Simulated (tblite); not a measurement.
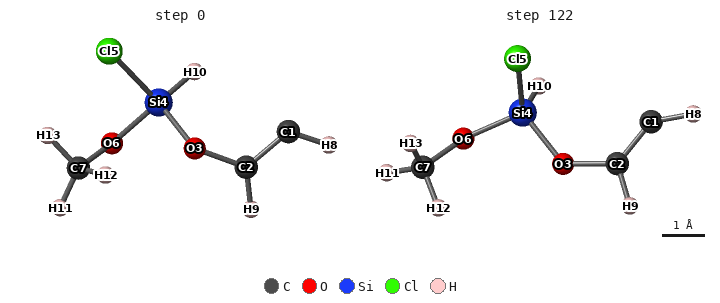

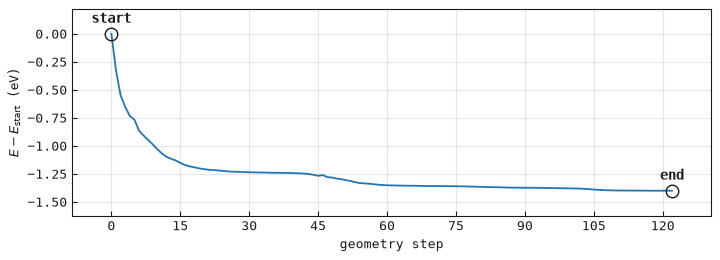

First and last geometry of a relaxation of C3H6ClO2Si (multiplicity 2), with the history of the run. The picture is a ball-and-stick view, seen face on.

These are results of GFN2-xTB geometry optimisation, gas phase (tblite), not measurements. 

> What do the curves and the structures tell?

It converged. Over 122 geometry steps the energy falls by 1.400 eV. The largest move after the best rigid fit is that of H11, 1.20 Å. By element the largest moves are H 1.20 Å, Cl 1.18 Å, O 0.90 Å, C 0.38 Å, Si 0.32 Å. Near-neighbour distances that change, for instance: O3–Si4 1.753 → 1.631 Å, Si4–O6 1.725 → 1.606 Å, Si4–Cl5 2.109 → 2.015 Å, C2–O3 1.393 → 1.355 Å. Bond angles that change, for instance: Si4–O6–C7 104.9° → 132.7°, C2–C1–H8 118.3° → 137.8°, C2–O3–Si4 116.5° → 130.2°. Among other motions, groups turn about O3–Si4 by about 90°, C2–O3 by about 80°, O6–C7 by about 30°. Cost: 0.7 s on 1 thread of Arm Neoverse V2 (shared host).
